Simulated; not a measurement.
**GeH4O3: molecular dynamics**

The plan is to follow the molecule's vibrations and see whether its bonds hold. The start is relaxed first. Runs: 100 steps of 0.25 fs under a Langevin thermostat at 1000 K; 100 steps of 0.25 fs under a Nosé-Hoover thermostat at 1000 K; 100 steps of 1 fs at constant energy, with velocities drawn for 700 K. SMILES of the start: [OH][GeH]([OH])[OH].

Method: RKS CAM-B3LYP/def2-SVP.

### Step 1. Starting point

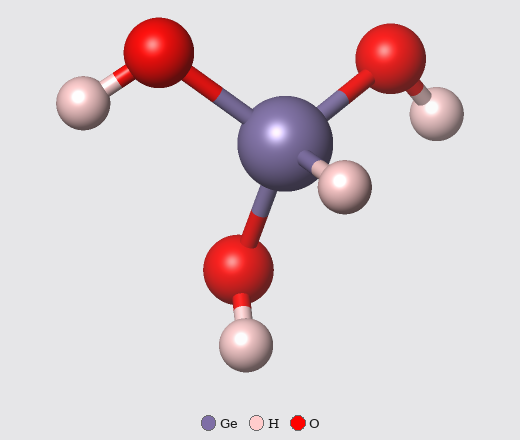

The starting structure, seen from a chosen angle (germanium purple, hydrogen pink, oxygen red).

As a file:

```xyz
8

Ge    0.0000    0.0000    0.0000
H     0.0000    0.0000    1.5500
O     1.6691    0.0000   -0.5894
H     1.9855   -0.9521   -0.7061
O    -0.8337    1.4443   -0.5894
H    -1.7915    1.2136   -0.8118
O    -0.8337   -1.4443   -0.5894
H    -1.2883   -1.9100    0.1830
```

### Step 2. Preparing the start

The input, input.yaml:

```yaml
crystal:
  periodic: [false, false, false]
  atoms:
    - { symbol: Ge, position_ang: [0.0, 0.0, 0.0] }
    - { symbol: H, position_ang: [0.0, 0.0, 1.55] }
    - { symbol: O, position_ang: [1.6691, 0.0, -0.5894] }
    - { symbol: H, position_ang: [1.9855, -0.9521, -0.7061] }
    - { symbol: O, position_ang: [-0.8337, 1.4443, -0.5894] }
    - { symbol: H, position_ang: [-1.7915, 1.2136, -0.8118] }
    - { symbol: O, position_ang: [-0.8337, -1.4443, -0.5894] }
    - { symbol: H, position_ang: [-1.2883, -1.91, 0.183] }
basis:
  gaussian: { orbitals: def2-SVP }
hamiltonian:
  xc: cam_b3lyp
relax:
  f_tol: 0.02
  max_steps: 40
```

Run with:

```sh
$ dft run input.yaml --threads 2 --pin off --max-ram 3072MiB --backend cpu --events-out ev --progress --plain --runs-dir out
```

Standard output (excerpt; [...] marks lines left out):

```text
Warning: RAYON_NUM_THREADS=2 ignored (pool sized by the plan → 2); use --threads N
[...]
Functional definition: CAM-B3LYP
[...]
972 factors; integrals over basis functions are off by at most 3.5e-4 eV
257 factors; integrals over basis functions are off by at most 1.2e-6 eV
[...]
mean field -62715.35992410 eV, -2304.7469672130 hartree, gradient 2.3e-5 eV, S^2 0.000000; 0 other end points of the search recorded, 0 dependent functions left out
[...]
reference -62715.36002828 eV, -2304.7469710416 hartree; 30, 30 occupied and 64, 64 virtual orbitals, 972 factors
relax step   1: F+E_penalty+E_count = -62715.35992410 eV  Δ(F+E_penalty+E_count) = +0.000e0 eV  max|allowed force component| = 1.909e0 eV/Å  Δτ_max = 0.0000 Å  (26 SCF iters, accepted)
[...]
relax step   4: F+E_penalty+E_count = -62715.58282409 eV  Δ(F+E_penalty+E_count) = -2.412e-2 eV  max|allowed force component| = 3.321e-1 eV/Å  Δτ_max = 0.1450 Å  (31 SCF iters, accepted)
[...]
relax step   7: F+E_penalty+E_count = -62715.66420450 eV  Δ(F+E_penalty+E_count) = -2.011e-2 eV  max|allowed force component| = 3.127e-1 eV/Å  Δτ_max = 0.2000 Å  (32 SCF iters, accepted)
[...]
relax step  10: F+E_penalty+E_count = -62715.69576335 eV  Δ(F+E_penalty+E_count) = -4.840e-3 eV  max|allowed force component| = 1.563e-1 eV/Å  Δτ_max = 0.0520 Å  (27 SCF iters, accepted)
[...]
relax step  12: F+E_penalty+E_count = -62715.69783393 eV  Δ(F+E_penalty+E_count) = -8.775e-4 eV  max|allowed force component| = 2.089e-2 eV/Å  Δτ_max = 0.0408 Å  (26 SCF iters, accepted)
[...]
relax step  13: F+E_penalty+E_count = -62715.69798299 eV  Δ(F+E_penalty+E_count) = -1.491e-4 eV  max|allowed force component| = 1.576e-2 eV/Å  Δτ_max = 0.0075 Å  (28 SCF iters, accepted)
972 factors; integrals over basis functions are off by at most 8.8e-4 eV
257 factors; integrals over basis functions are off by at most 1.1e-6 eV
[...]
mean field -62715.69798299 eV, -2304.7593906480 hartree, gradient 4.6e-5 eV, S^2 0.000000; 1 other end points of the search recorded, 0 dependent functions left out
[...]
reference -62715.69808552 eV, -2304.7593944158 hartree; 30, 30 occupied and 64, 64 virtual orbitals, 972 factors
Total energy: -62715.69808552 eV, -2304.7593944158 hartree
Atom 0 at    -0.046428    -0.068908     0.229877 Å, force     0.003587     0.004784     0.015757 eV/Å
Atom 1 at     0.072168     0.111894     1.737752 Å, force    -0.000695    -0.000609    -0.006584 eV/Å
Atom 2 at     1.488197     0.069895    -0.614839 Å, force    -0.000771    -0.000694    -0.002129 eV/Å
Atom 3 at     1.706457    -0.736944    -1.098665 Å, force    -0.002367     0.000766     0.000193 eV/Å
Atom 4 at    -1.143957     1.189293    -0.323529 Å, force    -0.001472    -0.002417    -0.001260 eV/Å
Atom 5 at    -1.074965     1.368495    -1.269565 Å, force     0.000570    -0.003039    -0.000145 eV/Å
Atom 6 at    -0.603312    -1.674386    -0.255101 Å, force     0.003006    -0.006004    -0.005233 eV/Å
Atom 7 at    -1.490761    -1.907839     0.040970 Å, force    -0.001858     0.007214    -0.000599 eV/Å
Dipole moment:    -0.186401    -0.256240    -0.084483 e Å
```

Run time: 36 s. Hardware: 2 threads of Arm Neoverse V1, shared host; peak memory 0.23 GiB.

Relaxation path:

| step | energy from step 1 (eV) | largest force component (eV/Å) |
| --- | --- | --- |
| 1 | 0.0000 | 1.9088 |
| 2 | -0.1663 | 0.8987 |
| 3 | -0.1988 | 0.1897 |
| 4 | -0.2229 | 0.3321 |
| 5 | -0.2383 | 0.2165 |
| 6 | -0.2842 | 0.1642 |
| 7 | -0.3043 | 0.3127 |
| 8 | -0.3310 | 0.1073 |
| 9x | -0.3283 | 0.2251 |
| 10 | -0.3358 | 0.1563 |
| 11 | -0.3370 | 0.0389 |
| 12 | -0.3379 | 0.0209 |
| 13 | -0.3381 | 0.0158 |

Step 1 is the start. 1 step was tried and not accepted (9; marked x where the table lists them).

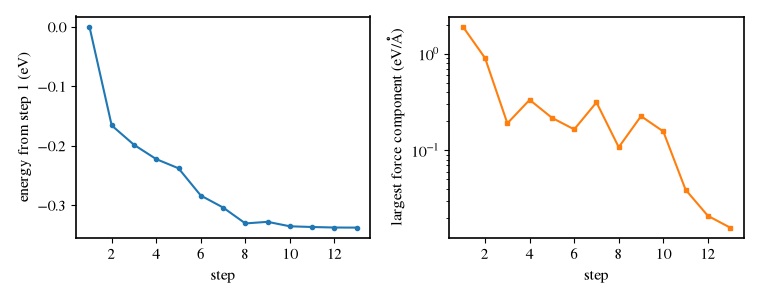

Energy and largest force along the relaxation.

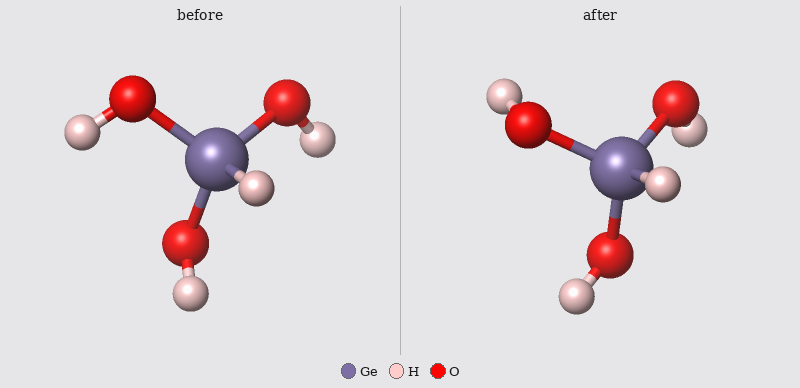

The structure before (left) and after (right), drawn at the same scale.

After: Bond lengths: Ge1–H2 1.523 Å, Ge1–O3 1.757 Å, O3–H4 0.966 Å, Ge1–O5 1.759 Å, O5–H6 0.965 Å, Ge1–O7 1.767 Å, O7–H8 0.964 Å. Angles: H2–Ge1–O3 113.5°, H2–Ge1–O5 106.0°, H2–Ge1–O7 113.8°, O3–Ge1–O5 109.7°, O3–Ge1–O7 102.4°, O5–Ge1–O7 111.5°, Ge1–O3–H4 111.9°, Ge1–O5–H6 113.4°, Ge1–O7–H8 115.2°.

### Step 3. Run 1

100 steps of 0.25 fs under a Langevin thermostat at 1000 K, from the relaxed start.

The input, input.yaml:

```yaml
crystal:
  periodic: [false, false, false]
  atoms:
    - { symbol: Ge, position_ang: [-0.046428, -0.068908, 0.229877] }
    - { symbol: H, position_ang: [0.072168, 0.111894, 1.737752] }
    - { symbol: O, position_ang: [1.488197, 0.069895, -0.614839] }
    - { symbol: H, position_ang: [1.706457, -0.736944, -1.098665] }
    - { symbol: O, position_ang: [-1.143957, 1.189293, -0.323529] }
    - { symbol: H, position_ang: [-1.074965, 1.368495, -1.269565] }
    - { symbol: O, position_ang: [-0.603312, -1.674386, -0.255101] }
    - { symbol: H, position_ang: [-1.490761, -1.907839, 0.04097] }
basis:
  gaussian: { orbitals: def2-SVP }
hamiltonian:
  xc: cam_b3lyp
md:
  timestep: 0.25
  n_steps: 100
  ensemble: nvt_langevin
  temperature: 1000.0
  initial_velocities: maxwell_boltzmann
  seed: 696753
  friction: 0.001
```

Run with:

```sh
$ dft run input.yaml --threads 2 --pin off --max-ram 3072MiB --backend cpu --events-out ev --progress --plain --runs-dir out
```

Standard output (excerpt; [...] marks lines left out):

```text
Warning: RAYON_NUM_THREADS=2 ignored (pool sized by the plan → 2); use --threads N
[...]
[... 1 set-up line as earlier in the session ...]
[...]
974 factors; integrals over basis functions are off by at most 3.2e-4 eV
257 factors; integrals over basis functions are off by at most 1.1e-6 eV
[...]
mean field -62715.69797767 eV, -2304.7593904525 hartree, gradient 1.8e-5 eV, S^2 0.000000; 0 other end points of the search recorded, 0 dependent functions left out
[...]
reference -62715.69807984 eV, -2304.7593942073 hartree; 30, 30 occupied and 64, 64 virtual orbitals, 974 factors
md step     0: t =     0.00 fs  T =   875.0 K  F+E_penalty+E_count = -62715.69797767 eV  E_kin = 0.904820 eV  (26 SCF iters)
[...]
md step    12: t =     3.00 fs  T =   628.9 K  F+E_penalty+E_count = -62715.44337656 eV  E_kin = 0.650341 eV  (28 SCF iters)
[...]
md step    24: t =     6.00 fs  T =   340.6 K  F+E_penalty+E_count = -62715.17119467 eV  E_kin = 0.352255 eV  (28 SCF iters)
[...]
md step    36: t =     9.00 fs  T =   239.1 K  F+E_penalty+E_count = -62715.04569262 eV  E_kin = 0.247242 eV  (29 SCF iters)
[...]
md step    48: t =    12.00 fs  T =   309.9 K  F+E_penalty+E_count = -62715.11204728 eV  E_kin = 0.320414 eV  (28 SCF iters)
md step    49: t =    12.25 fs  T =   339.9 K  F+E_penalty+E_count = -62715.14619016 eV  E_kin = 0.351512 eV  (29 SCF iters)
```

### Step 4. The log goes on: dynamics from the start

The log, continued (excerpt; [...] marks lines left out):

```text
md step    50: t =    12.50 fs  T =   380.2 K  F+E_penalty+E_count = -62715.18205645 eV  E_kin = 0.393107 eV  (29 SCF iters)
[...]
md step    62: t =    15.50 fs  T =   526.8 K  F+E_penalty+E_count = -62715.36573188 eV  E_kin = 0.544704 eV  (28 SCF iters)
[...]
md step    74: t =    18.50 fs  T =   662.4 K  F+E_penalty+E_count = -62715.48646087 eV  E_kin = 0.685012 eV  (28 SCF iters)
[...]
md step    86: t =    21.50 fs  T =   649.6 K  F+E_penalty+E_count = -62715.44696517 eV  E_kin = 0.671699 eV  (28 SCF iters)
[...]
md step    98: t =    24.50 fs  T =   429.4 K  F+E_penalty+E_count = -62715.23976612 eV  E_kin = 0.444055 eV  (29 SCF iters)
[...]
md step    99: t =    24.75 fs  T =   423.2 K  F+E_penalty+E_count = -62715.23163179 eV  E_kin = 0.437649 eV  (29 SCF iters)
[...]
md step   100: t =    25.00 fs  T =   423.1 K  F+E_penalty+E_count = -62715.22780806 eV  E_kin = 0.437558 eV  (27 SCF iters)
Total energy: -62715.22791130 eV, -2304.7421158319 hartree
Atom 0 at    -0.049547    -0.103486     0.263792 Å, force     0.324745     0.993574    -2.963185 eV/Å
Atom 1 at     0.002049     0.115781     1.724543 Å, force     0.148196     0.241672     0.820864 eV/Å
Atom 2 at     1.463178     0.194396    -0.685801 Å, force    -0.852569    -0.274836     0.866999 eV/Å
Atom 3 at     2.025656    -0.535084    -0.969024 Å, force    -0.194814    -0.192080     0.185657 eV/Å
Atom 4 at    -1.111058     1.113657    -0.448315 Å, force    -0.434853     0.081161     0.925540 eV/Å
Atom 5 at    -1.291097     1.542577    -1.296529 Å, force     0.658944    -0.664810     0.244281 eV/Å
Atom 6 at    -0.650169    -1.698261    -0.135335 Å, force     2.763370     0.542721    -1.130872 eV/Å
Atom 7 at    -1.452630    -2.018491     0.175279 Å, force    -2.413020    -0.727401     1.050717 eV/Å
Dipole moment:    -0.110470    -0.248818     0.109106 e Å
```

It took 4.3 min on 2 threads of Arm Neoverse V1, shared host; peak memory 0.23 GiB.

### Step 5. What the atoms did

The trajectory, every 4 steps (energies from step 0):

| time (fs) | T (K) | potential energy change (meV/atom) |
| --- | --- | --- |
| 0.0 | 875 | 0.0 |
| 1.0 | 807 | 7.7 |
| 2.0 | 701 | 21.6 |
| 3.0 | 629 | 31.8 |
| 4.0 | 576 | 37.8 |
| 5.0 | 483 | 47.3 |
| 6.0 | 341 | 65.8 |
| 7.0 | 233 | 80.1 |
| 8.0 | 232 | 81.3 |
| 9.0 | 239 | 81.5 |
| 10.0 | 204 | 85.7 |
| 11.0 | 213 | 85.0 |
| 12.0 | 310 | 73.2 |
| 13.0 | 442 | 55.8 |
| 14.0 | 503 | 44.9 |
| 15.0 | 519 | 43.1 |
| 16.0 | 556 | 37.3 |
| 17.0 | 670 | 25.8 |
| 18.0 | 700 | 23.4 |
| 19.0 | 618 | 30.3 |
| 20.0 | 606 | 35.2 |
| 21.0 | 649 | 33.2 |
| 22.0 | 637 | 31.0 |
| 23.0 | 567 | 38.6 |
| 24.0 | 450 | 53.1 |
| 25.0 | 423 | 58.8 |

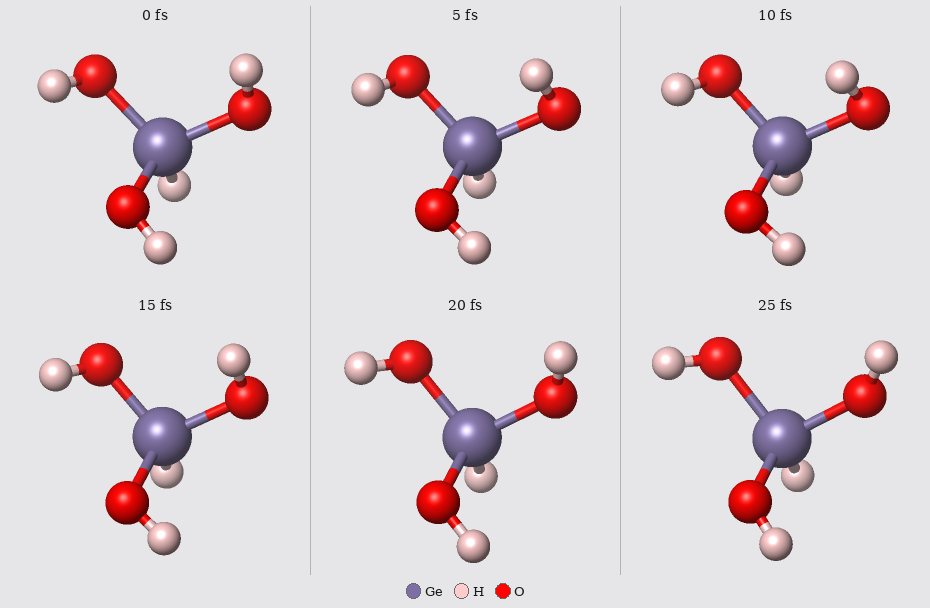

The system at six times, viewed from a chosen angle. Sticks join atoms within a bonding distance in each frame.

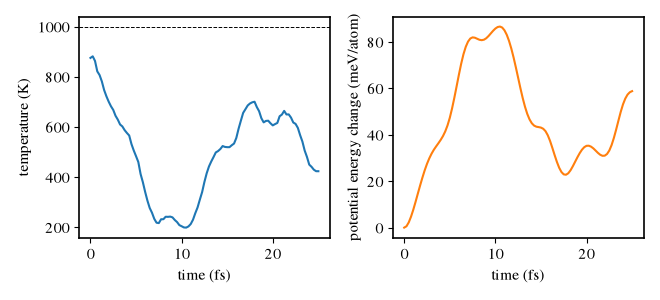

Traces against time; each panel has its own scale. The dashed line is the set temperature.

### Step 6. Snapshots as a file

Positions (Å) and forces (eV/Å):

```xyz
8
time_fs=3.0 T=629 dE=0.2546
Ge   -0.040   -0.062    0.227   -0.839   -1.008    1.822
H     0.157    0.125    1.770   -0.208   -0.141   -0.655
O     1.462    0.088   -0.603    0.733   -0.011   -0.616
H     1.654   -0.738   -1.060    0.242   -0.079   -0.181
O    -1.142    1.187   -0.323    0.349   -0.211   -1.049
H    -0.926    1.184   -1.281   -0.585    0.527    0.438
O    -0.616   -1.712   -0.255   -2.193    0.545    1.230
H    -1.567   -1.876    0.108    2.500    0.378   -0.988
8
time_fs=6.2 T=306 dE=0.5645
Ge   -0.035   -0.057    0.228   -1.648   -1.884    2.740
H     0.223    0.127    1.752   -0.324   -0.166   -0.428
O     1.436    0.106   -0.592    1.649   -0.206   -1.390
H     1.624   -0.735   -1.031    0.352    0.096   -0.187
O    -1.140    1.183   -0.330    0.675   -0.603   -1.375
H    -0.812    1.044   -1.254   -1.109    1.161    0.172
O    -0.636   -1.747   -0.247    3.044    2.136   -0.493
H    -1.481   -1.807    0.115   -2.640   -0.533    0.961
8
time_fs=9.5 T=220 dE=0.6690
Ge   -0.032   -0.056    0.232   -2.294   -2.467    2.233
H     0.247    0.111    1.698   -0.244   -0.035    0.562
O     1.417    0.124   -0.588    2.407   -0.514   -1.985
H     1.644   -0.725   -1.009    0.250    0.467   -0.022
O    -1.133    1.173   -0.344    0.189   -0.385   -0.205
H    -0.792    1.015   -1.233   -0.775    1.099   -1.121
O    -0.643   -1.766   -0.240   -0.669    2.182    1.257
H    -1.547   -1.783    0.181    1.135   -0.347   -0.718
8
time_fs=12.5 T=380 dE=0.5159
Ge   -0.032   -0.059    0.238   -2.361   -2.455    1.310
H     0.246    0.096    1.693   -0.231    0.045    0.773
O     1.409    0.140   -0.594    2.241    0.112   -1.594
H     1.692   -0.687   -0.992    0.364   -0.153   -0.284
O    -1.125    1.160   -0.360    0.030   -0.119   -0.479
H    -0.846    1.091   -1.288   -0.594    0.714   -0.273
O    -0.649   -1.772   -0.227   -1.090    2.109    1.483
H    -1.563   -1.799    0.204    1.642   -0.254   -0.936
8
time_fs=15.5 T=527 dE=0.3322
Ge   -0.034   -0.066    0.243   -1.711   -2.037    0.877
H     0.222    0.086    1.750   -0.343    0.030   -0.150
O     1.413    0.155   -0.610    1.683    0.073   -1.083
H     1.772   -0.652   -0.987    0.225   -0.162   -0.166
O    -1.119    1.146   -0.379   -0.184    0.321   -1.161
H    -0.958    1.221   -1.355   -0.283    0.042    1.161
O    -0.658   -1.766   -0.207    3.456    2.232   -0.642
H    -1.490   -1.840    0.171   -2.842   -0.499    1.165
8
time_fs=18.8 T=634 dE=0.2269
Ge   -0.038   -0.077    0.251   -0.882   -1.230    0.180
H     0.166    0.080    1.802   -0.305    0.054   -0.812
O     1.428    0.170   -0.633    1.091   -0.557   -0.603
H     1.879   -0.616   -0.990   -0.301    0.391    0.256
O    -1.113    1.133   -0.405   -0.563    0.348    0.525
H    -1.103    1.363   -1.342    0.303   -0.283    0.102
O    -0.650   -1.747   -0.187   -1.227    0.849    1.140
H    -1.565   -1.929    0.205    1.884    0.428   -0.788
8
time_fs=22.0 T=637 dE=0.2478
Ge   -0.044   -0.091    0.259   -0.175   -0.088   -1.369
H     0.084    0.087    1.781   -0.076    0.128   -0.325
O     1.448    0.184   -0.661   -0.359    0.044    0.476
H     1.962   -0.559   -0.979    0.020   -0.374    0.034
O    -1.111    1.123   -0.430   -0.490    0.137    1.026
H    -1.224    1.478   -1.317    0.526   -0.469    0.013
O    -0.649   -1.723   -0.161   -0.082    0.253    0.317
H    -1.522   -1.987    0.193    0.635    0.370   -0.173
8
time_fs=25.0 T=423 dE=0.4702
Ge   -0.050   -0.103    0.264    0.325    0.994   -2.963
H     0.002    0.116    1.724    0.148    0.242    0.821
O     1.463    0.194   -0.686   -0.853   -0.275    0.867
H     2.026   -0.535   -0.969   -0.195   -0.192    0.186
O    -1.111    1.114   -0.448   -0.435    0.081    0.925
H    -1.291    1.543   -1.296    0.659   -0.665    0.244
O    -0.650   -1.698   -0.135    2.763    0.543   -1.131
H    -1.453   -2.018    0.175   -2.413   -0.727    1.051
```

Reading of run 1. Against a set 1000 K the second half averages 568 K with a spread of 88 K; 39 meV/atom has gone into potential energy, and a thermostat that acts over some 1000 fs has not made it up in 25 fs. The bonding pattern survives the run.

### Step 7. Run 2

100 steps of 0.25 fs under a Nosé-Hoover thermostat at 1000 K, from the relaxed start.

input.yaml: that of step 3 with these lines changed.

```diff
@@ -18,6 +18,6 @@
   n_steps: 100
-  ensemble: nvt_langevin
+  ensemble: nvt_nose_hoover
   temperature: 1000.0
   initial_velocities: maxwell_boltzmann
-  seed: 696753
-  friction: 0.001
+  seed: 307050
+  nose_hoover: { tau: 300.0, chain_length: 5 }
```

Run with:

```sh
$ dft run input.yaml --threads 2 --pin off --max-ram 3072MiB --backend cpu --events-out ev --progress --plain --runs-dir out
```

Standard output (excerpt; [...] marks lines left out):

```text
Warning: RAYON_NUM_THREADS=2 ignored (pool sized by the plan → 2); use --threads N
[...]
[... 1 set-up line as earlier in the session ...]
[...]
974 factors; integrals over basis functions are off by at most 3.2e-4 eV
257 factors; integrals over basis functions are off by at most 1.1e-6 eV
[...]
mean field -62715.69797767 eV, -2304.7593904525 hartree, gradient 1.8e-5 eV, S^2 0.000000; 0 other end points of the search recorded, 0 dependent functions left out
[...]
reference -62715.69807984 eV, -2304.7593942073 hartree; 30, 30 occupied and 64, 64 virtual orbitals, 974 factors
md step     0: t =     0.00 fs  T =  1000.0 K  F+E_penalty+E_count = -62715.69797767 eV  E_kin = 0.775560 eV  conserved = -62714.92241768 eV  (26 SCF iters)
[...]
md step    12: t =     3.00 fs  T =   728.7 K  F+E_penalty+E_count = -62715.48699809 eV  E_kin = 0.565180 eV  conserved = -62714.92182287 eV  (29 SCF iters)
[...]
md step    24: t =     6.00 fs  T =   551.8 K  F+E_penalty+E_count = -62715.34983365 eV  E_kin = 0.427951 eV  conserved = -62714.92191520 eV  (28 SCF iters)
[...]
md step    36: t =     9.00 fs  T =   425.0 K  F+E_penalty+E_count = -62715.25184577 eV  E_kin = 0.329649 eV  conserved = -62714.92228152 eV  (28 SCF iters)
[...]
md step    48: t =    12.00 fs  T =   235.0 K  F+E_penalty+E_count = -62715.10393431 eV  E_kin = 0.182289 eV  conserved = -62714.92178629 eV  (25 SCF iters)
md step    49: t =    12.25 fs  T =   253.6 K  F+E_penalty+E_count = -62715.11841306 eV  E_kin = 0.196685 eV  conserved = -62714.92187467 eV  (28 SCF iters)
```

### Step 8. The output, continued: dynamics from the start

The log, continued (excerpt; [...] marks lines left out):

```text
md step    50: t =    12.50 fs  T =   275.0 K  F+E_penalty+E_count = -62715.13507812 eV  E_kin = 0.213260 eV  conserved = -62714.92197018 eV  (29 SCF iters)
[...]
md step    62: t =    15.50 fs  T =   434.3 K  F+E_penalty+E_count = -62715.25835410 eV  E_kin = 0.336827 eV  conserved = -62714.92180237 eV  (29 SCF iters)
[...]
md step    74: t =    18.50 fs  T =   556.3 K  F+E_penalty+E_count = -62715.35291410 eV  E_kin = 0.431458 eV  conserved = -62714.92195947 eV  (28 SCF iters)
[...]
md step    86: t =    21.50 fs  T =   702.5 K  F+E_penalty+E_count = -62715.46628235 eV  E_kin = 0.544823 eV  conserved = -62714.92225140 eV  (28 SCF iters)
[...]
md step    98: t =    24.50 fs  T =   631.0 K  F+E_penalty+E_count = -62715.41019291 eV  E_kin = 0.489396 eV  conserved = -62714.92196304 eV  (28 SCF iters)
[...]
md step   100: t =    25.00 fs  T =   615.1 K  F+E_penalty+E_count = -62715.39793243 eV  E_kin = 0.477032 eV  conserved = -62714.92212587 eV  (28 SCF iters)
Total energy: -62715.39803316 eV, -2304.7483676952 hartree
Atom 0 at    -0.062272    -0.057091     0.176356 Å, force    -0.821570    -0.065766     0.744732 eV/Å
Atom 1 at     0.088866     0.013714     1.674319 Å, force    -0.082799     0.158111     0.489578 eV/Å
Atom 2 at     1.504172     0.007750    -0.595129 Å, force    -0.440617     1.005611    -0.408685 eV/Å
Atom 3 at     1.791192    -0.861395    -0.351514 Å, force     1.051681    -1.098188    -0.173428 eV/Å
Atom 4 at    -1.173467     1.269086    -0.213970 Å, force     0.481247    -0.751174     0.264063 eV/Å
Atom 5 at    -1.105612     1.555639    -1.121650 Å, force    -0.073882     0.236193    -0.653799 eV/Å
Atom 6 at    -0.534672    -1.732503    -0.207164 Å, force     0.323535     0.612607    -0.544000 eV/Å
Atom 7 at    -1.294547    -2.081475     0.253123 Å, force    -0.437595    -0.097394     0.281538 eV/Å
Dipole moment:    -0.172450    -0.191115     0.073825 e Å
```

It took 4.2 min on 2 threads of Arm Neoverse V1, shared host; peak memory 0.23 GiB.

[end of part 1 of 2]
